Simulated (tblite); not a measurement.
```xyz
21
charge 0, multiplicity 1
C    -2.3287   -1.7385   -0.1059
C    -1.0403   -1.4646   -0.2857
N    -0.3790   -0.3445    0.1568
C    -1.0824    0.9051    0.4078
C    -0.1098    1.9980   -0.0529
C     0.8052    1.2241   -1.0113
N     0.8933   -0.0893   -0.4011
C     1.9799   -0.3781    0.4165
C     1.9509   -1.1545    1.4913
H    -2.7351   -2.6754   -0.4376
H    -3.0071   -1.0645    0.3854
H    -0.3773   -2.1784   -0.7548
H    -1.3304    0.9952    1.4694
H    -2.0122    0.9300   -0.1722
H     0.4720    2.3735    0.7899
H    -0.6192    2.8308   -0.5316
H     1.7886    1.6746   -1.1323
H     0.3314    1.1206   -1.9941
H     2.9092    0.0186    0.0306
H     1.0290   -1.5587    1.8698
H     2.8530   -1.4072    2.0160
```

Describe the molecule in this file.

The molecule is C₇H₁₂N₂. Its SMILES string is `C=CN1CCCN1C=C`. Independent rings (smallest set): 1 of 5 members. Among its groups: alkene. The point group is C1. Coordination, clear cases only: 4 C trigonal planar; 3 C tetrahedral.

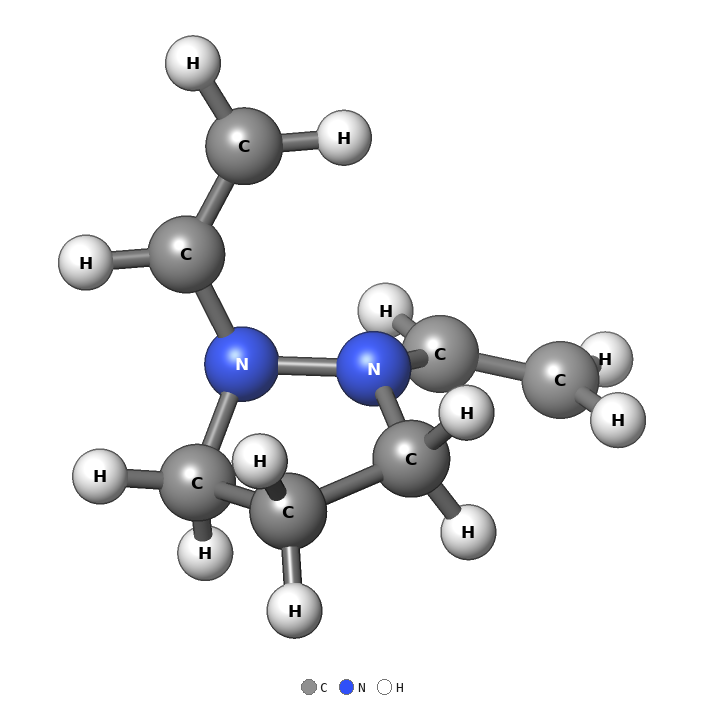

The picture comes from a calculation with tblite.

The GFN2-xTB harmonic vibrations run behind this (21 atoms in its input) took 0.63 s on one thread of Intel Xeon 6975P-C, with a peak memory of 0.18 GiB. The host was shared with other jobs, which can slow a run.
